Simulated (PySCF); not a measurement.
## NMR shielding calculation of C₄H₁₀OSi

The run: NMR shielding calculation of C₄H₁₀OSi, SMILES O[C@@H]1CC[SiH2]C1. Method and program: GIAO WP04/pcSseg-1 NMR shielding, non-relativistic, IEF-PCM cyclohexane (PySCF 2.14.0).

The geometry comes from this level: GFN2-xTB. Figures and captions count atoms from 1; the log counts them from 0 in places.

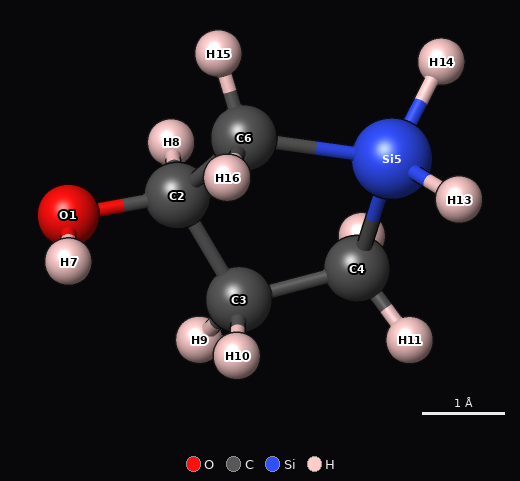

Figure 1. The input geometry (ball-and-stick view, seen at a tilt; atoms are numbered from 1 in the order of the input).

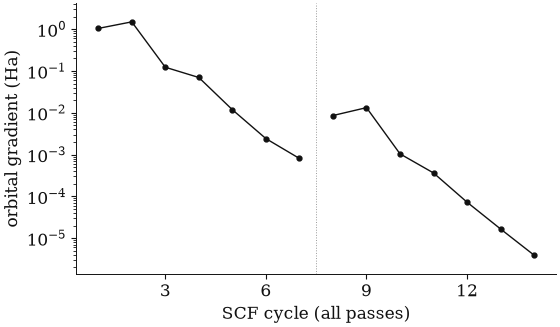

Figure 2. Convergence of the self-consistent field: orbital gradient against the SCF cycle. The dotted line marks the change from a coarse to the final integration grid. The first 7 cycles use a coarse grid, the final grid takes over at cycle 8, and the field converges after 14 cycles in all.

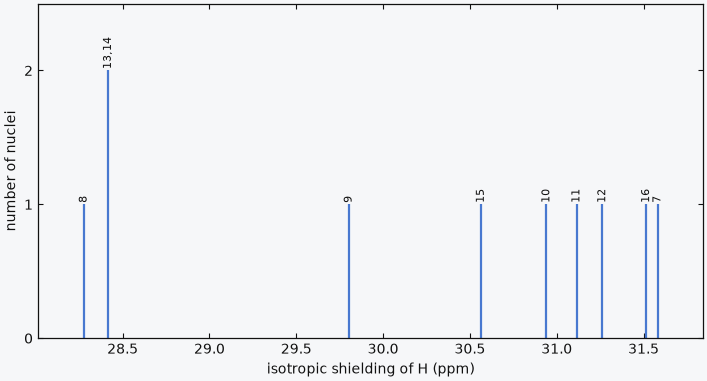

Figure 3. Isotropic shieldings of the hydrogen nuclei in this fixed geometry, labelled by atom number; shielding grows to the right, so chemical shift grows to the left. The least shielded is H8 (28.3 ppm), the most shielded H7 (31.6 ppm).

The input that produced these results follows, with the program's output.

Input file:
```
{"job": {"xc": "WP04", "basis": "pcSseg-1", "solvent": "cyclohexane", "kind": "nmr", "pop": false}, "charge": 0, "multiplicity": 1}
O     -1.673675    -1.744752    -0.336906
C     -0.806412    -0.645327    -0.483457
C      0.665310    -1.006751    -0.248810
C      1.492608     0.273277    -0.362647
Si     0.407424     1.619279     0.444992
C     -1.148508     0.523745     0.450260
H     -1.610354    -2.063668     0.571248
H     -0.935850    -0.331205    -1.524500
H      0.989821    -1.769703    -0.958664
H      0.762930    -1.422475     0.758719
H      2.470199     0.143317     0.097744
H      1.667502     0.501127    -1.414458
H      0.842952     1.969466     1.800457
H      0.271939     2.818421    -0.383711
H     -2.062821     1.017113     0.128109
H     -1.340665     0.127081     1.450212
```

The first line tells a small driver script what to run in PySCF; the rest is the geometry in Å.

Run as:
```bash
OMP_NUM_THREADS=1 python <driver script> task.json out
```

What the program printed:
```
coarse grid: 13256 points
cycle   1  E = -531.7310205303  dE =  5.248e-01  |g| = 1.043e+00  |ddm| = 3.557e+00
cycle   2  E = -531.4831722037  dE =  2.478e-01  |g| = 1.497e+00  |ddm| = 2.012e+00
cycle   3  E = -531.9441621084  dE = -4.610e-01  |g| = 1.229e-01  |ddm| = 1.423e+00
cycle   4  E = -531.9459209556  dE = -1.759e-03  |g| = 6.986e-02  |ddm| = 1.280e-01
cycle   5  E = -531.9470302816  dE = -1.109e-03  |g| = 1.185e-02  |ddm| = 6.382e-02
cycle   6  E = -531.9470613049  dE = -3.102e-05  |g| = 2.413e-03  |ddm| = 1.242e-02
cycle   7  E = -531.9470624426  dE = -1.138e-06  |g| = 8.083e-04  |ddm| = 2.123e-03
final grid: 121688 points
cycle   8  E = -532.0130955266  dE = -6.270e-05  |g| = 8.604e-03  |ddm| = 3.468e-02
cycle   9  E = -532.0130724535  dE =  2.307e-05  |g| = 1.328e-02  |ddm| = 1.713e-02
cycle  10  E = -532.0131129608  dE = -4.051e-05  |g| = 1.041e-03  |ddm| = 1.045e-02
cycle  11  E = -532.0131131263  dE = -1.655e-07  |g| = 3.631e-04  |ddm| = 9.524e-04
cycle  12  E = -532.0131131510  dE = -2.478e-08  |g| = 7.263e-05  |ddm| = 3.260e-04
cycle  13  E = -532.0131131521  dE = -1.050e-09  |g| = 1.658e-05  |ddm| = 8.373e-05
cycle  14  E = -532.0131131522  dE = -5.980e-11  |g| = 3.916e-06  |ddm| = 1.866e-05
converged SCF energy = -532.0131131522

GIAO shielding tensors (ppm)
atom      isotropic    diamagn.    paramagn.     s11        s22        s33       span
  0 O      253.647     391.053    -137.405    204.398    249.045    307.499    103.100
  1 C       92.336     247.337    -155.001     51.574     89.426    136.009     84.435
  2 C      134.052     251.380    -117.328    110.972    135.067    156.118     45.147
  3 C      166.433     254.154     -87.721    151.947    163.760    183.592     31.645
  4 Si     368.614     882.367    -513.753    329.902    365.114    410.825     80.922
  5 C      153.312     255.064    -101.752    130.882    147.531    181.525     50.643
  6 H       31.581      32.972      -1.391     23.955     29.731     41.056     17.101
  7 H       28.276      32.356      -4.079     25.350     28.664     30.815      5.465
  8 H       29.802      31.062      -1.260     25.618     28.521     35.267      9.649
  9 H       30.941      33.693      -2.752     27.660     29.989     35.174      7.514
 10 H       31.114      30.362       0.752     26.959     28.180     38.203     11.244
 11 H       31.263      31.547      -0.284     27.009     28.638     38.142     11.133
 12 H       28.402      30.103      -1.701     25.526     25.772     33.908      8.382
 13 H       28.430      29.970      -1.540     25.393     25.822     34.076      8.683
 14 H       30.564      30.875      -0.311     27.018     28.166     36.507      9.488
 15 H       31.515      33.038      -1.522     28.024     29.931     36.591      8.568
```

Summary:

| quantity | value |
| --- | --- |
| outcome | converged |
| total energy | −532.013113 hartree |
| HOMO | −8.58 eV |
| LUMO | −0.68 eV |
| dipole moment | 1.74 D |
| isotropic shielding, O | 253.6 ppm |
| isotropic shielding, C | 92.3 to 166.4 ppm |
| isotropic shielding, Si | 368.6 ppm |
| isotropic shielding, H | 28.3 to 31.6 ppm |
| hardware | 1 CPU thread, shared host |
| wall time | 18 s |
| peak memory | 0.87 GiB |

Hardware: one thread of Intel Xeon Platinum 8488C. The machine was shared with other jobs.
